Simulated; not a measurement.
# Ga₃O: single-point calculation

The run: single-point calculation of Ga₃O (Pm-3m, 8 atoms in the cell). Method and program: DFT PBE, scalar-relativistic, plane waves, PAW, no spin polarisation.

The structure was made by swapping elements on the sites of another compound; it need not be a known phase. It belongs to a series of runs on one base structure; here: Cu3Au (L1_2) type (Pm-3m, No. 221); cell x2.

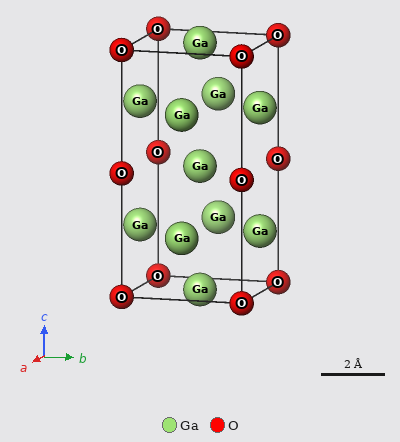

**Figure 1.** The structure (ball-and-stick view of the cell of the calculation, seen slightly off an axis).

**Input file**
```yaml
crystal:
  lattice:
    - [0.0, 4.0047344961, 0.0]
    - [0.0, 0.0, 4.0047344961]
    - [8.0094689922, 0.0, 0.0]
  atoms:
    - { symbol: Ga, position: [0.5, 0.5, 0.0] }
    - { symbol: Ga, position: [0.5, 0.5, 0.5] }
    - { symbol: Ga, position: [0.0, 0.5, 0.25] }
    - { symbol: Ga, position: [0.0, 0.5, 0.75] }
    - { symbol: Ga, position: [0.5, 1.0, 0.25] }
    - { symbol: Ga, position: [0.5, 0.0, 0.75] }
    - { symbol: O, position: [0.0, 0.0, 0.5] }
    - { symbol: O, position: [0.0, 1.0, 0.0] }
basis:
  ecutwfc: 420
kpoints:
  mp_grid: { grid: [6, 6, 4] }
hamiltonian:
  xc: pbe
scf:
  occupations: { method: gaussian, width: 0.1 }
output:
  forces: true
  stress: true
  eigenvalues: true
```

Machine: 1 thread of Arm Neoverse V1, 24 GiB of memory available, shared host.

Launched with:
```bash
dft run input.yaml --threads 1 --pin off --max-ram 2560MiB --backend cpu --events-out ev --progress --plain --runs-dir out
```

**Log**
```
Engine: dft, aarch64-unknown-linux-gnu
Pseudopotentials: kind: paw
Pseudopotential: Ga, paw, valence charge 13, recommended cutoff 420 eV (normal), Ga.paw
Pseudopotential: O, paw, valence charge 6, recommended cutoff 420 eV (normal), O.paw
Functional definition: PBE
  parameter kappa = 0.804
  parameter beta = 0.06672455060314922
  exchange = pbe_x(kappa = kappa, mu = beta*pi^2/3)
  correlation = pbe_c(beta = beta)
Crystal: 8 atoms, lattice volume = 128.455 Å³
Basis set: ecut = 420 eV, 2475 PW (Γ), exchange–correlation on 54×54×108 points (8 copies of the dense FFT grid, shifted against one another)
Bands: 54, of which v1, the nominal top of the filled ones, is band 45 counted from 1 (44 counted from 0)
Symmetry: 32 space group operations
Space group: Pm-3m (ITA 221), of the structure as read, at distance tolerance 5.0e-5 Å
k-points: 30 of 144
Non-local potential: Ga, projectors of the file, l = 0: 2, l = 1: 2, l = 2: 3, l = 3: 1
Non-local potential: O, projectors of the file, l = 0: 2, l = 1: 2, l = 2: 1
PAW form: soft (Blöchl's): semilocal exchange-correlation on the pseudo side does not see the compensation charge
PAW one-centre angular grid: Ga, 590 points (default); XC on 64 Gauss nodes
PAW one-centre angular grid: O, 110 points (default); XC on 64 Gauss nodes
Initial density: superposition of atomic densities (neutral atoms: chi_scale 0, normalization atom), corrected by the library's trained network
Initial wavefunctions: pseudopotential atomic-orbital guess
Functional: x = pbe(κ = 0.804, μ = 0.2195149727645171), c = pbe(β = 0.06672455060314922)
SCF iter   1: F=—  HF=-23828.183967 eV  |F-HF|=—  |Δ(HF+E_count)|=         —  Δρ=5.07e-3  dr2=4.99e-2  ethr=1.77e-3  ⟨swp⟩=5.7  Hψ=5519  notcnv=0  defer=5
preconditioner: auto → Resta (q_TF=auto, 2.571 Å⁻¹)  ε∞=5.5  [insulator: Δε(μ)=0.133 eV  Ē_g=14.613 eV  σ=0.100 eV  W_gap=0.62  n_scr=38 (ndim 8)  ℏωp=31.1 eV  f_vac=0.000  D(μ)=1.38/eV (n_scr^D=2)  ε∞_Penn≈5.5]
SCF iter   2: F=—  HF=-23828.175419 eV  |F-HF|=—  |Δ(HF+E_count)|=   8.55e-3  Δρ=2.78e-3  dr2=1.38e-2  ethr=5.55e-5  ⟨swp⟩=1.0  Hψ=1891  notcnv=0  defer=5
SCF iter   3: F=—  HF=-23828.175027 eV  |F-HF|=—  |Δ(HF+E_count)|=   3.92e-4  Δρ=1.19e-3  dr2=1.10e-3  ethr=1.53e-5  ⟨swp⟩=2.0  Hψ=2801  notcnv=0  defer=2
automatic band count: iteration 3 solves 53 bands in place of 54: the levels show a gap, and the empty bands left out lie too high to hold charge; the band table lists the bands solved (type scf.n_extra_bands for more)
SCF iter   4: F=—  HF=-23828.173482 eV  |F-HF|=—  |Δ(HF+E_count)|=   1.54e-3  Δρ=3.74e-4  dr2=1.33e-4  ethr=1.22e-6  ⟨swp⟩=4.8  Hψ=3889  notcnv=0  defer=13
automatic band count: iteration 4 solves 54 bands in place of 53: the levels no longer show a gap clear of their residuals, so the SCF keeps every band
SCF iter   5: F=—  HF=-23828.173435 eV  |F-HF|=—  |Δ(HF+E_count)|=   4.74e-5  Δρ=1.24e-4  dr2=1.30e-5  ethr=1.48e-7  ⟨swp⟩=2.0  Hψ=3238  notcnv=0  defer=13
SCF iter   6: F=—  HF=-23828.173389 eV  |F-HF|=—  |Δ(HF+E_count)|=   4.61e-5  Δρ=2.23e-5  dr2=4.76e-7  ethr=1.45e-8  ⟨swp⟩=2.0  Hψ=2812  notcnv=0  defer=13
SCF iter   7: F=—  HF=-23828.173389 eV  |F-HF|=—  |Δ(HF+E_count)|=   9.44e-8  Δρ=7.82e-6  dr2=4.81e-8  ethr=1.11e-10  ⟨swp⟩=8.7  Hψ=7511  notcnv=0
SCF iter   8: F=-23828.173389 eV  HF=-23828.173389 eV  |F-HF|=4.35e-9  |Δ(HF+E_count)|=   5.07e-8  Δρ=2.55e-6  dr2=4.95e-9  ethr=5.34e-11  ⟨swp⟩=4.1  Hψ=5446  notcnv=0
SCF 1 converged in 8 iterations: F = -23828.173389 eV  dr2 = 4.95e-9
  greatest PAW one-centre occupation: 0.995 electrons in one spin orbital (limit 2), on the Ga atom at site 5 (counted from 0), in its partial waves of l = 2
```

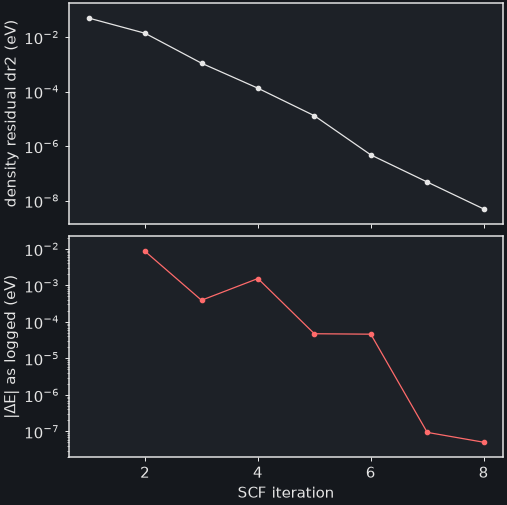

**Figure 2.** Convergence of the self-consistent field: density residual dr2 and size of the energy change against the SCF iteration. The residual falls at every step.

```
SCF converged after 8 iterations
Free energy (F): -23828.173389 eV
Harris-Foulkes:  -23828.173389 eV  (|F-HF|=4.35e-9)
Internal energy: -23828.165541 eV  (E = F + TS)
E sigma→0 (E₀):  -23828.169465 eV
Entropy (-TS):   -0.007848 eV (-0.981 meV/atom)
Fermi energy:    9.162619 eV
--- Per-component energies (eV) ---
  E_band       = -240.874736
  E_kinetic    = 1026.496157
  E_local      = -11240.644598  (includes V_loc(G=0)·N_el)
  E_nonlocal   = 2626.358862
  E_hartree    = 5186.380508
  E_xc         = -563.124659
  E_vxc        = -535.256799  (∫ρ·V_xc dr)
  E_paw        = -12219.862060  (= ΣΔE_a)
  E_vpaw       = -2490.601906  (= ΣTr[D̂ρ^β])
  E_aug_tail   = 0.004196  (compensation charges beyond the density's cutoff)
  E_ewald      = -8643.773947
  E_smearing   = -0.007848  (= −TS)
  E_closure    = -0.000000  (closes the sum)
  Σ components = -23828.173389   (vs F -23828.173389, Δ=0.00e0)
--- Forces (eV/Å), atoms counted from 1 ---
  atom   1  Ga     0.00000000    -0.00000000     0.00000000
  atom   2  Ga     0.00000000     0.00000000     0.00000000
  atom   3  Ga     0.00000000     0.00000000     0.00000000
  atom   4  Ga     0.00000000     0.00000000     0.00000000
  atom   5  Ga     0.00000000     0.00000000     0.00000000
  atom   6  Ga     0.00000000     0.00000000     0.00000000
  atom   7  O     -0.00000000    -0.00000000     0.00000000
  atom   8  O      0.00000000    -0.00000000     0.00000000
  max |Σ_I F_I| component: 3.55e-30 eV/Å
--- Stress (GPa, compression-positive) ---
        0.403115       0.000000       0.000000
        0.000000      -0.046654       0.000000
        0.000000       0.000000      -0.046654
  P = ⅓ Tr σ = 0.1033 GPa (1.033 kbar)
--- Band table (eV; the first three rows and the last of 30) ---
  k-point 0: bands = ["-7.8361", "-7.6835", "-6.0528", "-6.0445", "-6.0445", "-6.0416", "-6.0294", "-5.9447", "-5.9280", "-5.9175", "-5.8937", "-5.8560", "-5.8560", "-5.8003", "-5.7892", "-5.7892", "-5.7471", "-5.7385", "-5.7385", "-5.7247", "-5.7230", "-5.7206", "-5.7206", "-5.6985", "-5.6482", "-5.6454", "-5.6364", "-5.6013", "-5.5456", "-5.5455", "-5.5351", "-5.5351", "-0.4905", "-0.0624", "2.8286", "5.7073", "5.7073", "5.7107", "6.5847", "6.5847", "7.5815", "7.8557", "7.8599", "8.8510", "9.3845", "9.3845", "9.8688", "9.8688", "9.8747", "11.9224", "13.4642", "13.4642", "13.6603", "15.0994"]
  k-point 1: bands = ["-7.8146", "-7.7067", "-6.0496", "-6.0331", "-6.0287", "-6.0287", "-6.0275", "-5.9569", "-5.9251", "-5.9141", "-5.9141", "-5.9052", "-5.9042", "-5.8274", "-5.7563", "-5.7563", "-5.7436", "-5.7401", "-5.7401", "-5.7278", "-5.7065", "-5.6884", "-5.6884", "-5.6744", "-5.6478", "-5.6467", "-5.6457", "-5.6106", "-5.5564", "-5.5564", "-5.5456", "-5.5456", "-0.4451", "-0.1499", "3.1506", "5.0478", "5.8095", "5.8095", "6.4191", "6.4191", "7.6955", "7.9581", "8.0820", "8.6345", "9.5128", "9.5128", "9.8391", "9.8391", "10.2573", "12.3997", "12.8332", "13.6649", "13.6649", "14.8934"]
  k-point 2: bands = ["-7.7615", "-7.7615", "-6.0416", "-6.0416", "-5.9920", "-5.9920", "-5.9830", "-5.9830", "-5.9830", "-5.9830", "-5.9172", "-5.9172", "-5.8717", "-5.8717", "-5.7446", "-5.7446", "-5.7446", "-5.7446", "-5.7355", "-5.7355", "-5.6740", "-5.6740", "-5.6471", "-5.6471", "-5.6368", "-5.6368", "-5.6145", "-5.6145", "-5.6145", "-5.6145", "-5.5456", "-5.5456", "-0.3169", "-0.3169", "3.9815", "3.9815", "6.0850", "6.0850", "6.0850", "6.0850", "7.9633", "7.9633", "8.2471", "8.2471", "9.7229", "9.7229", "9.7229", "9.7229", "11.4404", "11.4404", "13.5360", "13.5360", "14.2806", "14.2806"]
  k-point 29: bands = ["-7.6397", "-7.6397", "-5.9452", "-5.9452", "-5.9452", "-5.9452", "-5.9400", "-5.9400", "-5.8793", "-5.8793", "-5.8793", "-5.8793", "-5.8505", "-5.8505", "-5.7858", "-5.7858", "-5.7210", "-5.7210", "-5.7107", "-5.7107", "-5.7107", "-5.7107", "-5.6960", "-5.6960", "-5.6921", "-5.6921", "-5.6283", "-5.6283", "-5.6283", "-5.6283", "-5.6254", "-5.6254", "2.7215", "2.7215", "3.0424", "3.0424", "3.0424", "3.0424", "5.4220", "5.4220", "6.9571", "6.9571", "6.9571", "6.9571", "7.6376", "7.6376", "9.7499", "9.7499", "11.3555", "11.3555", "11.3555", "11.3555", "16.8532", "16.8532"]
```

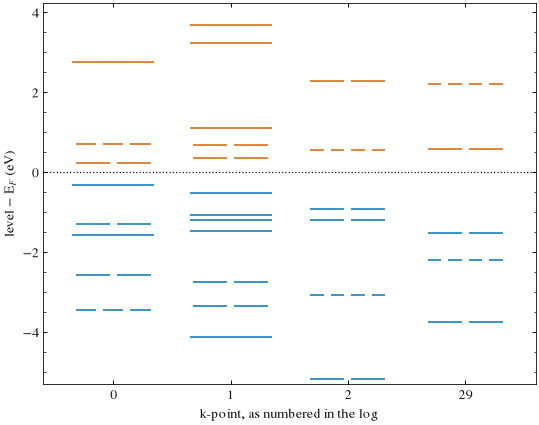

**Figure 3.** Kohn–Sham levels near the Fermi level (dotted) at the few k-points that the log prints; levels within 0.02 eV of each other stand side by side. The system is metallic on the full mesh.

**Summary**

| quantity | value |
| --- | --- |
| outcome | converged |
| space group (tolerance 0.01 Å) | Pm-3m (221) |
| electrons treated | 90 |
| free energy | −23828.1734 eV |
| Fermi energy | 9.163 eV |
| gap on the k-point mesh | none (metallic) |
| pressure | 0.10 GPa |
| largest force (length of the vector) | under 0.001 eV/Å |
| wall time | 17 s |
| peak memory | 0.44 GiB |
